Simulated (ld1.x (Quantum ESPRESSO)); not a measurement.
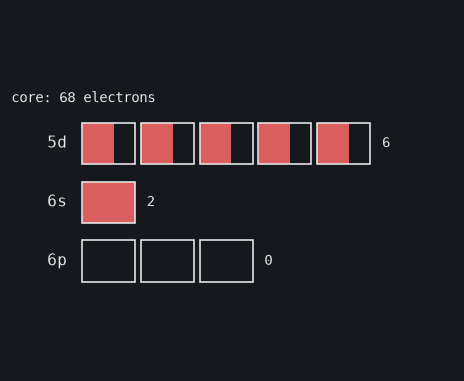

The valence shells of the reference configuration: a box for each of the 2l + 1 orbitals, shaded by the share of the shell that is filled, with the electron count at the right.

## Pseudopotential generation: Os (part 1 of 2)

- system: osmium (Os, Z = 76), core [Xe] 4f14, reference valence 5d6 6s2 6p0, valence charge 8.
- method: PAW potential, PBE, fully relativistic, made with ld1.x (Quantum ESPRESSO) 7.5

Input:
```
 &input
   title='Os', zed=76., rel=2, dft='PBE', iswitch=3,
   config='[Xe] 4f14 5d6 6s2 6p0', rel_dist='average',
   nld=5, rlderiv=3.60, eminld=-2.0, emaxld=5.0, deld=0.02
 /
 &inputp
   pseudotype=3, lpaw=.true., tm=.true., lloc=-1, rcloc=2.15,
   nlcc=.false.,
   which_augfun='GAUSS', rmatch_augfun=1.15,
   file_pseudopw='Os.UPF', file_wfcaegen='ae.wfc', file_wfcncgen='nc.wfc', file_beta='beta', file_chi='chi', file_wfcusgen='us.wfc'
 /
6
6S  1  0   2.00   0.00  2.05  2.85  0.0
6S  1  0   0.00  -0.15  2.05  2.85  0.0
6P  2  1   0.00   0.00  3.00  3.30  0.0
6P  2  1   0.00   1.05  3.00  3.30  0.0
5D  3  2   6.00   0.00  1.50  2.10  0.0
5D  3  2   0.00   0.95  1.50  2.10  0.0
 &test
   configts(1)='5d6 6s2 6p0'
 /
```

Input of the test run:
```
 &input
   title='Os', zed=76., rel=2, dft='PBE', iswitch=2,
   config='[Xe] 4f14 5d6 6s2 6p0', rel_dist='average'
 /
 &test
   file_pseudo='Os.UPF', nconf=8,
   configts(1)='5d6 6s2 6p0',
   configts(2)='5d6 6s1 6p0',
   configts(3)='5d6 6s0 6p0',
   configts(4)='5d5 6s0 6p0',
   configts(5)='5d6 6s1.5 6p0',
   configts(6)='5d5 6s2 6p0',
   configts(7)='5d6 6s0 6p2',
   configts(8)='5d6.5 6s1.5 6p0'
 /
```

Hardware: 1 CPU thread, shared host.

Launched with:
```bash
ld1.x < Os.in > Os.out
```

Output:
```
     Program LD1 v.7.5
     --------------------------- All-electron run ----------------------------

     Os
     dirac relativistic calculation

     atomic number is 76.00
     dft =PBE   lsd =0 sic =0 latt =0  beta=0.20 tr2=1.0E-14
     Exchange-correlation= PBE
                           (   1   4   3   4   0   0   0)
     mesh =1275 r(mesh) =  98.91557 a.u. xmin = -7.00 dx = 0.01250
     1 Ry =  13.60569312 eV, c = 137.03599908

     n l j   nl                  e(Ry)          e(Ha)          e(eV)
     Spin orbit split results
     1 0 0.5 1S 1( 2.00)     -5422.0010     -2711.0005    -73770.0814
     2 0 0.5 2S 1( 2.00)      -943.5825      -471.7912    -12838.0935
     2 1 0.5 2P 1( 2.00)      -903.2622      -451.6311    -12289.5079
     2 1 1.5 2P 1( 4.00)      -790.7043      -395.3521    -10758.0797
     3 0 0.5 3S 1( 2.00)      -219.5662      -109.7831     -2987.3505
     3 1 0.5 3P 1( 2.00)      -201.5625      -100.7813     -2742.3977
     3 1 1.5 3P 1( 4.00)      -177.0162       -88.5081     -2408.4278
     4 0 0.5 4S 1( 2.00)       -46.3346       -23.1673      -630.4150
     4 1 0.5 4P 1( 2.00)       -38.7843       -19.3921      -527.6871
     4 1 1.5 4P 1( 4.00)       -33.0191       -16.5096      -449.2479
     3 2 1.5 3D 1( 4.00)      -146.9216       -73.4608     -1998.9698
     3 2 2.5 3D 1( 6.00)      -141.6056       -70.8028     -1926.6426
     5 0 0.5 5S 1( 2.00)        -6.7130        -3.3565       -91.3347
     5 1 0.5 5P 1( 2.00)        -4.3875        -2.1938       -59.6950
     5 1 1.5 5P 1( 4.00)        -3.4884        -1.7442       -47.4615
     4 2 1.5 4D 1( 4.00)       -20.6471       -10.3236      -280.9184
     4 2 2.5 4D 1( 6.00)       -19.5795        -9.7897      -266.3924
     4 3 2.5 4F 1( 6.00)        -3.9248        -1.9624       -53.3995
     4 3 3.5 4F 1( 8.00)        -3.7186        -1.8593       -50.5945
     5 2 1.5 5D 1( 2.40)        -0.5072        -0.2536        -6.9004
     5 2 2.5 5D 1( 3.60)        -0.4302        -0.2151        -5.8533
     6 0 0.5 6S 1( 2.00)        -0.4523        -0.2261        -6.1535
     6 1 0.5 6P 1( 0.00)        -0.1239        -0.0619        -1.6857
     6 1 1.5 6P 1( 0.00)        -0.0835        -0.0418        -1.1363
     Averaged results
     1 0     1S 1( 2.00)     -5422.0010     -2711.0005    -73770.0814
     2 0     2S 1( 2.00)      -943.5825      -471.7912    -12838.0935
     2 1     2P 1( 6.00)      -828.2236      -414.1118    -11268.5558
     3 0     3S 1( 2.00)      -219.5662      -109.7831     -2987.3505
     3 1     3P 1( 6.00)      -185.1983       -92.5991     -2519.7511
     4 0     4S 1( 2.00)       -46.3346       -23.1673      -630.4150
     4 1     4P 1( 6.00)       -34.9408       -17.4704      -475.3943
     3 2     3D 1(10.00)      -143.7320       -71.8660     -1955.5735
     5 0     5S 1( 2.00)        -6.7130        -3.3565       -91.3347
     5 1     5P 1( 6.00)        -3.7881        -1.8940       -51.5393
     4 2     4D 1(10.00)       -20.0065       -10.0033      -272.2028
     4 3     4F 1(14.00)        -3.8070        -1.9035       -51.7966
     5 2     5D 1( 6.00)        -0.4610        -0.2305        -6.2721
     6 0     6S 1( 2.00)        -0.4523        -0.2261        -6.1535
     6 1     6P 1( 0.00)        -0.0970        -0.0485        -1.3194

     final scf error:  6.7E-15 reached in  30 iterations

     Etot =  -34563.556968 Ry,  -17281.778484 Ha, -470261.149349 eV

     Ekin =   39247.578381 Ry,   19623.789191 Ha,  533990.507278 eV
     Encl =  -86619.588628 Ry,  -43309.794314 Ha,-1178519.541317 eV
     Eh   =   13490.165745 Ry,    6745.082873 Ha,  183543.055305 eV
     Exc  =    -681.712466 Ry,    -340.856233 Ha,   -9275.170616 eV

     normalization and overlap integrals

     s(1S/1S) =  1.000000  <r> =   0.0177  <r2> =    0.0004  r(max) =   0.0110
     s(2S/2S) =  1.000000  <r> =   0.0742  <r2> =    0.0066  r(max) =   0.0636
     s(2P/2P) =  1.000000  <r> =   0.0613  <r2> =    0.0047  r(max) =   0.0477
     s(2P/2P) =  1.000000  <r> =   0.0695  <r2> =    0.0059  r(max) =   0.0540
     s(3S/3S) =  1.000000  <r> =   0.1933  <r2> =    0.0429  r(max) =   0.1794
     s(3P/3P) =  1.000000  <r> =   0.1835  <r2> =    0.0393  r(max) =   0.1685
     s(3P/3P) =  1.000000  <r> =   0.1986  <r2> =    0.0458  r(max) =   0.1816
     s(4S/4S) =  1.000000  <r> =   0.4317  <r2> =    0.2106  r(max) =   0.4042
     s(4P/4P) =  1.000000  <r> =   0.4357  <r2> =    0.2163  r(max) =   0.4042
     s(4P/4P) =  1.000000  <r> =   0.4693  <r2> =    0.2505  r(max) =   0.4357
     s(3D/3D) =  1.000000  <r> =   0.1734  <r2> =    0.0353  r(max) =   0.1432
     s(3D/3D) =  1.000000  <r> =   0.1781  <r2> =    0.0371  r(max) =   0.1469
     s(5S/5S) =  1.000000  <r> =   1.0068  <r2> =    1.1385  r(max) =   0.9110
     s(5P/5P) =  1.000000  <r> =   1.0999  <r2> =    1.3697  r(max) =   0.9697
     s(5P/5P) =  1.000000  <r> =   1.2009  <r2> =    1.6352  r(max) =   1.0584
     s(4D/4D) =  1.000000  <r> =   0.4825  <r2> =    0.2697  r(max) =   0.4303
     s(4D/4D) =  1.000000  <r> =   0.4938  <r2> =    0.2823  r(max) =   0.4412
     s(4F/4F) =  1.000000  <r> =   0.5525  <r2> =    0.3765  r(max) =   0.4042
     s(4F/4F) =  1.000000  <r> =   0.5607  <r2> =    0.3882  r(max) =   0.4093
     s(5D/5D) =  1.000000  <r> =   1.7695  <r2> =    3.7801  r(max) =   1.3255
     s(5D/5D) =  1.000000  <r> =   1.8538  <r2> =    4.1740  r(max) =   1.3761
     s(6S/6S) =  1.000000  <r> =   2.9810  <r2> =   10.1868  r(max) =   2.4763
     s(6P/6P) =  1.000000  <r> =   4.2506  <r2> =   21.4025  r(max) =   3.2601
     s(6P/6P) =  1.000000  <r> =   4.8821  <r2> =   28.3386  r(max) =   3.6942

     ------------------------ End of All-electron run ------------------------

     --------------------- Generating PAW atomic setup --------------------

      Generating local potential from pseudized AE potential:
      Matching radius rcloc =   2.1500

      Local pseudo, rcloc= 2.158 Estimated cut-off energy=     5.39 Ry

      Computing core charge for PAW:

       r > 1.31 : true rho core
       r < 1.31 : rho core = a sin(br)/r    a=  11.10  b=   1.98

      Integrated core pseudo-charge :  10.26

     Fully relativistic calculation: |psi|^2

     Wfc 6S LC norm =  0.99994473 SC norm =  0.00005423 missing  0.00000104
     Speed at rcutus      0.388 a.u.,  v/c =  0.002834,  (v/c)^2 =  0.00000803

     Wfc 6P LC norm =  0.99997455 SC norm =  0.00002537 missing  0.00000008
     Speed at rcutus      0.350 a.u.,  v/c =  0.002551,  (v/c)^2 =  0.00000651

     Wfc 6P LC norm =  0.99998124 SC norm =  0.00001651 missing  0.00000225
     Speed at rcutus      0.331 a.u.,  v/c =  0.002417,  (v/c)^2 =  0.00000584

     Wfc 5D LC norm =  0.99983298 SC norm =  0.00016700 missing  0.00000002
     Speed at rcutus      0.670 a.u.,  v/c =  0.004887,  (v/c)^2 =  0.00002389

     Wfc 5D LC norm =  0.99984649 SC norm =  0.00015304 missing  0.00000047
     Speed at rcutus      0.706 a.u.,  v/c =  0.005151,  (v/c)^2 =  0.00002653
      Wfc-us  6S rcutus= 2.841  Estimated cut-off energy=     5.78 Ry
      Wfc-us  6S rcutus= 2.841  Estimated cut-off energy=     6.36 Ry
      Wfc-us  6P rcutus= 3.301  Estimated cut-off energy=     6.89 Ry
      Wfc-us  6P rcutus= 3.301  Estimated cut-off energy=     6.74 Ry
      Wfc-us  6P rcutus= 3.301  Estimated cut-off energy=    10.42 Ry
      Wfc-us  6P rcutus= 3.301  Estimated cut-off energy=     9.29 Ry
      Wfc-us  5D rcutus= 2.105  Estimated cut-off energy=    26.26 Ry
      Wfc-us  5D rcutus= 2.105  Estimated cut-off energy=    26.14 Ry
      Wfc-us  5D rcutus= 2.105  Estimated cut-off energy=    40.29 Ry
      Wfc-us  5D rcutus= 2.105  Estimated cut-off energy=    38.00 Ry

     Required augmentation: GAUSS   radius:    1.150000
     Message from routine us2paw:
     GAUSS augmentation functions are ususally harder than BESSEL; use BESSEL instead unless you have discontinuity in local potential

     Estimated PAW energy = -702.301172 Ryd

     The PAW screened D coefficients
     1.60529     1.22006     0.00000     0.00000     0.00000     0.00000
     0.00000     0.00000     0.00000     0.00000
     1.22006     0.92811     0.00000     0.00000     0.00000     0.00000
     0.00000     0.00000     0.00000     0.00000
     0.00000     0.00000     0.31756     0.00000     0.41146     0.00000
     0.00000     0.00000     0.00000     0.00000
     0.00000     0.00000     0.00000     0.20070     0.00000     0.30272
     0.00000     0.00000     0.00000     0.00000
     0.00000     0.00000     0.41146     0.00000     0.55345     0.00000
     0.00000     0.00000     0.00000     0.00000
     0.00000     0.00000     0.00000     0.30272     0.00000     0.47092
     0.00000     0.00000     0.00000     0.00000
     0.00000     0.00000     0.00000     0.00000     0.00000     0.00000
    -0.75852     0.00000    -0.50761     0.00000
     0.00000     0.00000     0.00000     0.00000     0.00000     0.00000
     0.00000    -0.64934     0.00000    -0.43706
     0.00000     0.00000     0.00000     0.00000     0.00000     0.00000
    -0.50761     0.00000    -0.46005     0.00000
     0.00000     0.00000     0.00000     0.00000     0.00000     0.00000
     0.00000    -0.43706     0.00000    -0.34433

     The PAW descreened D coefficients (US)
    -0.62772    -0.47670     0.00000     0.00000     0.00000     0.00000
     0.00000     0.00000     0.00000     0.00000
    -0.47670    -0.36192     0.00000     0.00000     0.00000     0.00000
     0.00000     0.00000     0.00000     0.00000
     0.00000     0.00000    -0.32887     0.00000    -0.41097     0.00000
     0.00000     0.00000     0.00000     0.00000
     0.00000     0.00000     0.00000    -0.15725     0.00000    -0.25751
     0.00000     0.00000     0.00000     0.00000
     0.00000     0.00000    -0.41097     0.00000    -0.52696     0.00000
     0.00000     0.00000     0.00000     0.00000
     0.00000     0.00000     0.00000    -0.25751     0.00000    -0.41416
     0.00000     0.00000     0.00000     0.00000
     0.00000     0.00000     0.00000     0.00000     0.00000     0.00000
     1.07678     0.00000     0.51817     0.00000
     0.00000     0.00000     0.00000     0.00000     0.00000     0.00000
     0.00000     0.87513     0.00000     0.55226
     0.00000     0.00000     0.00000     0.00000     0.00000     0.00000
     0.51817     0.00000     0.03819     0.00000
     0.00000     0.00000     0.00000     0.00000     0.00000     0.00000
     0.00000     0.55226     0.00000     0.28033

     ------------------- End of pseudopotential generation -------------------

     --------------------------- All-electron run ----------------------------

     Os
     dirac relativistic calculation

     atomic number is 76.00
     dft = SLA  PW   PBX  PBC   lsd =0 sic =0 latt =0  beta=0.20 tr2=1.0E-14
     Exchange-correlation=  SLA  PW   PBX  PBC
                           (   1   4   3   4   0   0   0)
     mesh =1275 r(mesh) =  98.91557 a.u. xmin = -7.00 dx = 0.01250
     1 Ry =  13.60569312 eV, c = 137.03599908

     n l j   nl                  e(Ry)          e(Ha)          e(eV)
     Spin orbit split results
     1 0 0.5 1S 1( 2.00)     -5422.0010     -2711.0005    -73770.0814
     2 0 0.5 2S 1( 2.00)      -943.5825      -471.7912    -12838.0935
     2 1 0.5 2P 1( 2.00)      -903.2622      -451.6311    -12289.5079
     2 1 1.5 2P 1( 4.00)      -790.7043      -395.3521    -10758.0797
     3 0 0.5 3S 1( 2.00)      -219.5662      -109.7831     -2987.3505
     3 1 0.5 3P 1( 2.00)      -201.5625      -100.7813     -2742.3977
     3 1 1.5 3P 1( 4.00)      -177.0162       -88.5081     -2408.4278
     4 0 0.5 4S 1( 2.00)       -46.3346       -23.1673      -630.4150
     4 1 0.5 4P 1( 2.00)       -38.7843       -19.3921      -527.6871
     4 1 1.5 4P 1( 4.00)       -33.0191       -16.5096      -449.2479
     3 2 1.5 3D 1( 4.00)      -146.9216       -73.4608     -1998.9698
     3 2 2.5 3D 1( 6.00)      -141.6056       -70.8028     -1926.6426
     5 0 0.5 5S 1( 2.00)        -6.7130        -3.3565       -91.3347
     5 1 0.5 5P 1( 2.00)        -4.3875        -2.1938       -59.6950
     5 1 1.5 5P 1( 4.00)        -3.4884        -1.7442       -47.4615
     4 2 1.5 4D 1( 4.00)       -20.6471       -10.3236      -280.9184
     4 2 2.5 4D 1( 6.00)       -19.5795        -9.7897      -266.3924
     4 3 2.5 4F 1( 6.00)        -3.9248        -1.9624       -53.3995
     4 3 3.5 4F 1( 8.00)        -3.7186        -1.8593       -50.5945
     5 2 1.5 5D 1( 2.40)        -0.5072        -0.2536        -6.9004
     5 2 2.5 5D 1( 3.60)        -0.4302        -0.2151        -5.8533
     6 0 0.5 6S 1( 2.00)        -0.4523        -0.2261        -6.1535
     6 1 0.5 6P 1( 0.00)        -0.1239        -0.0619        -1.6857
     6 1 1.5 6P 1( 0.00)        -0.0835        -0.0418        -1.1363
     Averaged results
     1 0     1S 1( 2.00)     -5422.0010     -2711.0005    -73770.0814
     2 0     2S 1( 2.00)      -943.5825      -471.7912    -12838.0935
     2 1     2P 1( 6.00)      -828.2236      -414.1118    -11268.5558
     3 0     3S 1( 2.00)      -219.5662      -109.7831     -2987.3505
     3 1     3P 1( 6.00)      -185.1983       -92.5991     -2519.7511
     4 0     4S 1( 2.00)       -46.3346       -23.1673      -630.4150
     4 1     4P 1( 6.00)       -34.9408       -17.4704      -475.3943
     3 2     3D 1(10.00)      -143.7320       -71.8660     -1955.5735
     5 0     5S 1( 2.00)        -6.7130        -3.3565       -91.3347
     5 1     5P 1( 6.00)        -3.7881        -1.8940       -51.5393
     4 2     4D 1(10.00)       -20.0065       -10.0033      -272.2028
     4 3     4F 1(14.00)        -3.8070        -1.9035       -51.7966
     5 2     5D 1( 6.00)        -0.4610        -0.2305        -6.2721
     6 0     6S 1( 2.00)        -0.4523        -0.2261        -6.1535
     6 1     6P 1( 0.00)        -0.0970        -0.0485        -1.3194

     final scf error:  6.7E-15 reached in  30 iterations

     Etot =  -34563.556968 Ry,  -17281.778484 Ha, -470261.149349 eV

     Ekin =   39247.578381 Ry,   19623.789191 Ha,  533990.507278 eV
     Encl =  -86619.588628 Ry,  -43309.794314 Ha,-1178519.541317 eV
     Eh   =   13490.165745 Ry,    6745.082873 Ha,  183543.055305 eV
     Exc  =    -681.712466 Ry,    -340.856233 Ha,   -9275.170616 eV

     normalization and overlap integrals

     s(1S/1S) =  1.000000  <r> =   0.0177  <r2> =    0.0004  r(max) =   0.0110
     s(2S/2S) =  1.000000  <r> =   0.0742  <r2> =    0.0066  r(max) =   0.0636
     s(2P/2P) =  1.000000  <r> =   0.0613  <r2> =    0.0047  r(max) =   0.0477
     s(2P/2P) =  1.000000  <r> =   0.0695  <r2> =    0.0059  r(max) =   0.0540
     s(3S/3S) =  1.000000  <r> =   0.1933  <r2> =    0.0429  r(max) =   0.1794
     s(3P/3P) =  1.000000  <r> =   0.1835  <r2> =    0.0393  r(max) =   0.1685
     s(3P/3P) =  1.000000  <r> =   0.1986  <r2> =    0.0458  r(max) =   0.1816
     s(4S/4S) =  1.000000  <r> =   0.4317  <r2> =    0.2106  r(max) =   0.4042
     s(4P/4P) =  1.000000  <r> =   0.4357  <r2> =    0.2163  r(max) =   0.4042
     s(4P/4P) =  1.000000  <r> =   0.4693  <r2> =    0.2505  r(max) =   0.4357
     s(3D/3D) =  1.000000  <r> =   0.1734  <r2> =    0.0353  r(max) =   0.1432
     s(3D/3D) =  1.000000  <r> =   0.1781  <r2> =    0.0371  r(max) =   0.1469
     s(5S/5S) =  1.000000  <r> =   1.0068  <r2> =    1.1385  r(max) =   0.9110
     s(5P/5P) =  1.000000  <r> =   1.0999  <r2> =    1.3697  r(max) =   0.9697
     s(5P/5P) =  1.000000  <r> =   1.2009  <r2> =    1.6352  r(max) =   1.0584
     s(4D/4D) =  1.000000  <r> =   0.4825  <r2> =    0.2697  r(max) =   0.4303
     s(4D/4D) =  1.000000  <r> =   0.4938  <r2> =    0.2823  r(max) =   0.4412
     s(4F/4F) =  1.000000  <r> =   0.5525  <r2> =    0.3765  r(max) =   0.4042
     s(4F/4F) =  1.000000  <r> =   0.5607  <r2> =    0.3882  r(max) =   0.4093
     s(5D/5D) =  1.000000  <r> =   1.7695  <r2> =    3.7801  r(max) =   1.3255
     s(5D/5D) =  1.000000  <r> =   1.8538  <r2> =    4.1740  r(max) =   1.3761
     s(6S/6S) =  1.000000  <r> =   2.9810  <r2> =   10.1868  r(max) =   2.4763
     s(6P/6P) =  1.000000  <r> =   4.2506  <r2> =   21.4025  r(max) =   3.2601
     s(6P/6P) =  1.000000  <r> =   4.8821  <r2> =   28.3386  r(max) =   3.6942

     ------------------------ End of All-electron run ------------------------

     Computing logarithmic derivative in   3.58062
     Computing logarithmic derivative in   3.58062
     Computing the partial wave expansion
     R is outside the sphere for l=    0 j= 0.50
     R is outside the sphere for l=    0 j= 0.50
     R is outside the sphere for l=    1 j= 0.50
     R is outside the sphere for l=    1 j= 0.50
     R is outside the sphere for l=    1 j= 1.50
     R is outside the sphere for l=    1 j= 1.50
     R is outside the sphere for l=    2 j= 1.50
     R is outside the sphere for l=    2 j= 1.50
     R is outside the sphere for l=    2 j= 2.50
     R is outside the sphere for l=    2 j= 2.50

     ---------------------- Testing the pseudopotential ----------------------

     Os
     dirac relativistic calculation

     atomic number is 76.00   valence charge is  8.00
     dft = SLA  PW   PBX  PBC   lsd =0 sic =0 latt =0  beta=0.20 tr2=1.0E-14
     mesh =1275 r(mesh) =  98.91557 xmin = -7.00 dx = 0.01250

     n l  j  nl             e AE (Ry)       e PS (Ry)    De AE-PS (Ry)
     3 2 1.5 5D   1( 2.40)       -0.50717       -0.50720        0.00003
     3 2 2.5 5D   1( 3.60)       -0.43021       -0.43023        0.00003
     1 0 0.5 6S   1( 2.00)       -0.45228       -0.45226       -0.00001
     2 1 0.5 6P   1( 0.00)       -0.12390       -0.12389       -0.00000
     2 1 1.5 6P   1( 0.00)       -0.08352       -0.08352       -0.00000

     eps = 3.4E-15  iter =  9

     Etot =  -34563.556968 Ry,  -17281.778484 Ha, -470261.149349 eV
     Etotps =  -702.301187 Ry,    -351.150593 Ha,   -9555.294425 eV

     Ekin =      81.787684 Ry,      40.893842 Ha,    1112.778130 eV
     Encl =    -130.248182 Ry,     -65.124091 Ha,   -1772.116797 eV
     Ehrt =      27.871597 Ry,      13.935798 Ha,     379.212394 eV
     Ecxc =    -681.712285 Ry,    -340.856143 Ha,   -9275.168151 eV

     ---------------------- End of pseudopotential test ----------------------
```

Output of the test run (extracts):
```
     ---------------------- Testing the pseudopotential ----------------------

     Os
     dirac relativistic calculation

     atomic number is 76.00   valence charge is  8.00
     dft =SLA  PW   PBX  PBC   lsd =0 sic =0 latt =0  beta=0.20 tr2=1.0E-14
     mesh =1275 r(mesh) =  98.91557 xmin = -7.00 dx = 0.01250

     n l  j  nl             e AE (Ry)       e PS (Ry)    De AE-PS (Ry)
     3 2 1.5 5D   1( 2.40)       -0.50717       -0.50720        0.00003
     3 2 2.5 5D   1( 3.60)       -0.43021       -0.43023        0.00003
     1 0 0.5 6S   1( 2.00)       -0.45228       -0.45226       -0.00001
     2 1 0.5 6P   1( 0.00)       -0.12390       -0.12389       -0.00000
     2 1 1.5 6P   1( 0.00)       -0.08352       -0.08352       -0.00000

     eps = 3.4E-15  iter =  9

     Etot =  -34563.556968 Ry,  -17281.778484 Ha, -470261.149350 eV
     Etotps =  -702.301187 Ry,    -351.150593 Ha,   -9555.294425 eV

     Ekin =      81.787684 Ry,      40.893842 Ha,    1112.778130 eV
     Encl =    -130.248182 Ry,     -65.124091 Ha,   -1772.116797 eV
     Ehrt =      27.871597 Ry,      13.935798 Ha,     379.212394 eV
     Ecxc =    -681.712285 Ry,    -340.856143 Ha,   -9275.168151 eV

     ---------------------- End of pseudopotential test ----------------------
```

(Continued in part 2.) Outcome of the run: generated.

Timing: the calculation behind this took 3.4 s of wall time on one thread (processor not recorded).
